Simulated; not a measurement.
# F₂ (charge +1): geometry relaxation

The run: geometry relaxation of F₂, charge +1, multiplicity 2. Method and program: wB97X-V/def2-SVP, UKS.

The geometry comes from this level: PBE0-D4/def2-TZVP. Figures and captions count atoms from 1; the log counts them from 0 in places.

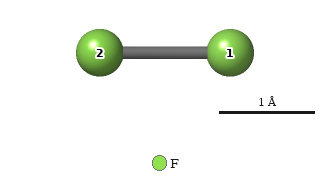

*The structure as given in the input (ball-and-stick view, seen on its broad side; atoms are numbered from 1 in the order of the input).*

Bond lengths as drawn: F–F 1.38 Å.

## The input
```yaml
crystal:
  periodic: [false, false, false]
  atoms:
    - {symbol: F, position_ang: [-0.583900, 0.212400, -0.295000]}
    - {symbol: F, position_ang: [0.583900, -0.212400, 0.295000]}
basis:
  gaussian:
    orbitals: def2-SVP
total_charge: 1
magnetization:
  spin_polarized: true
  initial_magnetization: 1
hamiltonian:
  xc: {name: wB97X-V}
relax: {}
```

Launch command:
```bash
dft run input.yaml --threads 1 --pin off --max-ram 3480MiB --events-out events.jsonl --progress --plain --runs-dir runs
```

## The program's output
```
The last accepted step is kept in runs//last_step.txt (removed where the run ends without a failure and the disk answers)
Functional definition: wB97X-V
  name "wB97X-V"
  parameter omega = 0.3/bohr
  parameter cx = 0.167
  parameter cx1 = 0.603
  parameter cx2 = 1.194
  parameter css0 = 0.556
  parameter css1 = -0.257
  parameter cos0 = 1.219
  parameter cos1 = -1.850
  parameter b = 6.0
  parameter c = 0.01
  exchange = spin_sum(e_x_unif_sr(omega)*poly(b97_u_x, 1 - cx, cx1, cx2)) + cx*exact_x_sr(omega) + exact_x_lr(omega)
  correlation = spin_sum(e_c_pw_same_spin*poly(b97_u_same, css0, css1))
      + integral(e_c_pw_opposite_spin*poly(b97_u_opposite, cos0, cos1)) + vv10(b, c)
276 factors; integrals over basis functions are off by at most 1.0e-4 eV
60 factors; integrals over basis functions are off by at most 2.8e-6 eV
mean field evaluation 1: about -5406.2941 eV, gradient 1.3e1 eV
mean field evaluation 2: about -5406.7449 eV, gradient 5.2e0 eV
mean field evaluation 4: about -5406.8188 eV, gradient 1.5e-1 eV
mean field evaluation 8: about -5406.8307 eV, gradient 8.6e-4 eV
mean field -5406.83070429 eV, -198.6973635010 hartree, gradient 2.7e-5 eV, S^2 0.752358; 0 other end points of the search recorded, 0 dependent functions left out
the calculation of the forces begins
reference -5406.83070402 eV, -198.6973634914 hartree; 9, 8 occupied and 19, 20 virtual orbitals, 276 factors
relax step   1: F+E_penalty+E_count = -5406.83070429 eV  Δ(F+E_penalty+E_count) = +0.000e0 eV  max|allowed force component| = 3.487e0 eV/Å  Δτ_max = 0.0000 Å  (41 SCF iters, accepted)
these checks for a lower state are left out or cut short: starts, cluster_reference, orbital_swaps, neighbouring_geometries, increment
276 factors; integrals over basis functions are off by at most 1.0e-4 eV
60 factors; integrals over basis functions are off by at most 2.8e-6 eV
mean field evaluation 16: about -5407.0084 eV, gradient 3.9e-2 eV
mean field -5407.02016383 eV, -198.7043260108 hartree, gradient 7.7e-6 eV, S^2 0.752313; 0 other end points of the search recorded, 0 dependent functions left out
the calculation of the forces begins
reference -5407.02016357 eV, -198.7043260013 hartree; 9, 8 occupied and 19, 20 virtual orbitals, 276 factors
relax step   2: F+E_penalty+E_count = -5407.02016383 eV  Δ(F+E_penalty+E_count) = -1.895e-1 eV  max|allowed force component| = 1.562e0 eV/Å  Δτ_max = 0.0310 Å  (37 SCF iters, accepted)
these checks for a lower state are left out or cut short: starts, cluster_reference, orbital_swaps, neighbouring_geometries, increment
276 factors; integrals over basis functions are off by at most 1.4e-4 eV
60 factors; integrals over basis functions are off by at most 2.8e-6 eV
mean field -5407.05472136 eV, -198.7055959768 hartree, gradient 7.2e-6 eV, S^2 0.752281; 0 other end points of the search recorded, 0 dependent functions left out
the calculation of the forces begins
reference -5407.05472110 eV, -198.7055959673 hartree; 9, 8 occupied and 19, 20 virtual orbitals, 276 factors
relax step   3: F+E_penalty+E_count = -5407.05472136 eV  Δ(F+E_penalty+E_count) = -3.456e-2 eV  max|allowed force component| = 1.314e-1 eV/Å  Δτ_max = 0.0168 Å  (33 SCF iters, accepted)
these checks for a lower state are left out or cut short: starts, cluster_reference, orbital_swaps, neighbouring_geometries, increment
276 factors; integrals over basis functions are off by at most 1.5e-4 eV
60 factors; integrals over basis functions are off by at most 2.8e-6 eV
mean field evaluation 32: about -5407.0425 eV, gradient 3.0e-4 eV
mean field -5407.05486340 eV, -198.7056011964 hartree, gradient 7.4e-6 eV, S^2 0.752276; 0 other end points of the search recorded, 0 dependent functions left out
the calculation of the forces begins
reference -5407.05486314 eV, -198.7056011869 hartree; 9, 8 occupied and 19, 20 virtual orbitals, 276 factors
relax step   4: F+E_penalty+E_count = -5407.05486340 eV  Δ(F+E_penalty+E_count) = -1.420e-4 eV  max|allowed force component| = 7.664e-2 eV/Å  Δτ_max = 0.0022 Å  (35 SCF iters, accepted)
these checks for a lower state are left out or cut short: starts, cluster_reference, orbital_swaps, neighbouring_geometries, increment
276 factors; integrals over basis functions are off by at most 1.5e-4 eV
60 factors; integrals over basis functions are off by at most 2.8e-6 eV
mean field -5407.05493459 eV, -198.7056038128 hartree, gradient 8.5e-5 eV, S^2 0.752278; 0 other end points of the search recorded, 0 dependent functions left out
the calculation of the forces begins
reference -5407.05493434 eV, -198.7056038034 hartree; 9, 8 occupied and 19, 20 virtual orbitals, 276 factors
relax step   5: F+E_penalty+E_count = -5407.05493459 eV  Δ(F+E_penalty+E_count) = -7.120e-5 eV  max|allowed force component| = 3.171e-4 eV/Å  Δτ_max = 0.0008 Å  (24 SCF iters, accepted)
```

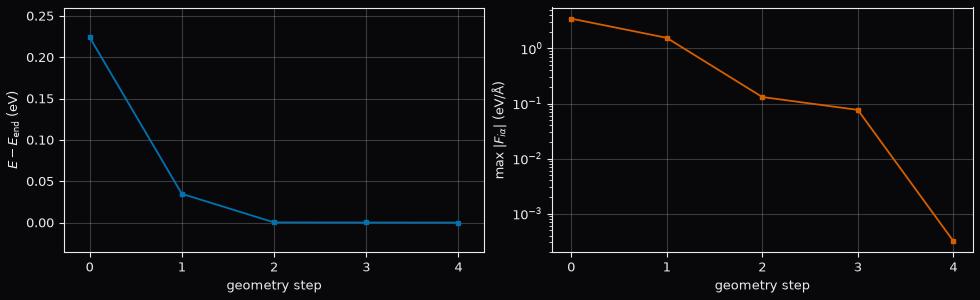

*Progress of the relaxation, step by step (the first geometry is step 0 here and step 1 in the log).*

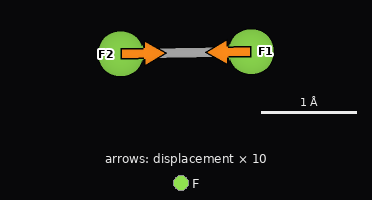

*The starting structure with the displacements as orange arrows, magnified 10 times (ball-and-stick view, seen at a tilt). The two geometries are laid on each other by the best rigid fit.*

The largest moves after the best rigid fit, 0.049 Å, are those of F1 and F2. Among the contacts that change: F1–F2 1.376 → 1.277 Å. After 4 geometry steps the energy has fallen by 0.224 eV. The largest force component goes from 3.5 to 0.00032 eV/Å. (Atoms are counted from 1 in the order of the input.)

```
276 factors; integrals over basis functions are off by at most 1.5e-4 eV
60 factors; integrals over basis functions are off by at most 2.8e-6 eV
mean field -5407.05493459 eV, -198.7056038128 hartree, gradient 8.5e-5 eV, S^2 0.752278; 1 other end points of the search recorded, 0 dependent functions left out
the calculation of the forces begins
reference -5407.05493434 eV, -198.7056038034 hartree; 9, 8 occupied and 19, 20 virtual orbitals, 276 factors
Total energy: -5407.05493434 eV, -198.7056038034 hartree
Atom 0 at    -0.542142     0.197210    -0.273903 Å, force     0.000317    -0.000115     0.000160 eV/Å
Atom 1 at     0.542142    -0.197210     0.273903 Å, force    -0.000317     0.000115    -0.000160 eV/Å
Dipole moment:     0.000000     0.000000     0.000000 e Å
```

## Trajectory as extended XYZ (Å, eV, eV/Å), 5 frames, from step=1 to step=5
```
2
Properties=species:S:1:pos:R:3:forces:R:3 step=1 energy=-5406.83070
F    -0.5839    0.2124   -0.2950    3.4865  -1.2683   1.7615
F     0.5839   -0.2124    0.2950   -3.4865   1.2683  -1.7615
2
Properties=species:S:1:pos:R:3:forces:R:3 step=2 energy=-5407.02016
F    -0.5576    0.2028   -0.2817    1.5621  -0.5682   0.7892
F     0.5576   -0.2028    0.2817   -1.5621   0.5682  -0.7892
2
Properties=species:S:1:pos:R:3:forces:R:3 step=3 energy=-5407.05472
F    -0.5433    0.1976   -0.2745    0.1314  -0.0478   0.0664
F     0.5433   -0.1976    0.2745   -0.1314   0.0478  -0.0664
2
Properties=species:S:1:pos:R:3:forces:R:3 step=4 energy=-5407.05486
F    -0.5415    0.1970   -0.2736   -0.0766   0.0279  -0.0387
F     0.5415   -0.1970    0.2736    0.0766  -0.0279   0.0387
2
Properties=species:S:1:pos:R:3:forces:R:3 step=5 energy=-5407.05494
F    -0.5421    0.1972   -0.2739    0.0003  -0.0001   0.0002
F     0.5421   -0.1972    0.2739   -0.0003   0.0001  -0.0002
```

## Results in brief

| quantity | value |
| --- | --- |
| outcome | converged |
| total energy | −198.705604 hartree |
| basis functions | 28 |
| largest force | 0.000 eV/Å |
| ⟨S²⟩ | 0.752 |
| SCF solution under orbital rotations | stable |
| hardware | 1 thread of Arm Neoverse V1, 24 GiB of memory available, shared host |
| wall time | 9.6 s |
| peak memory | 0.11 GiB |
